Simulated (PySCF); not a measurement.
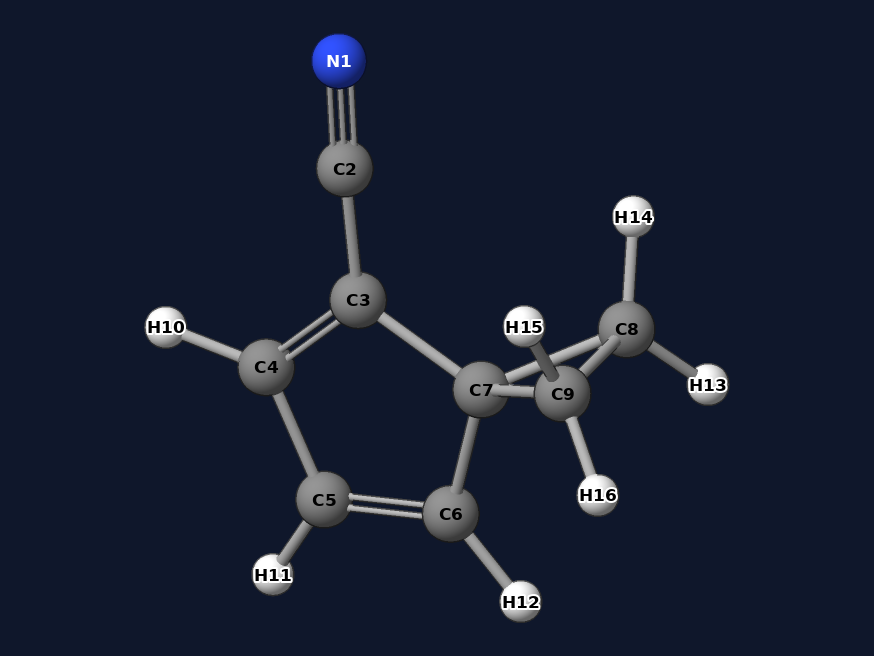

The questions are on IAO charges. The geometry was computed by an optimisation with PBE0-D3(BJ)/def2-SVP. No frequency run is at hand to confirm it as a minimum. Properties computed with PBE0/pcSseg-1 in acetonitrile (IEF-PCM) (PySCF 2.14.0).

List the IAO charges.

```csv
atom,value (e)
N1,−0.33
C2,0.16
C3,−0.09
C4,−0.12
C5,−0.18
C6,−0.14
C7,0.01
C8,−0.26
C9,−0.26
H10,0.18
H11,0.17
H12,0.17
H13,0.17
H14,0.17
H15,0.17
H16,0.17
```

Time and hardware: the PBE0/pcSseg-1 NMR shielding run behind this (16 atoms in its input) needed 44 s on one thread (processor not recorded).
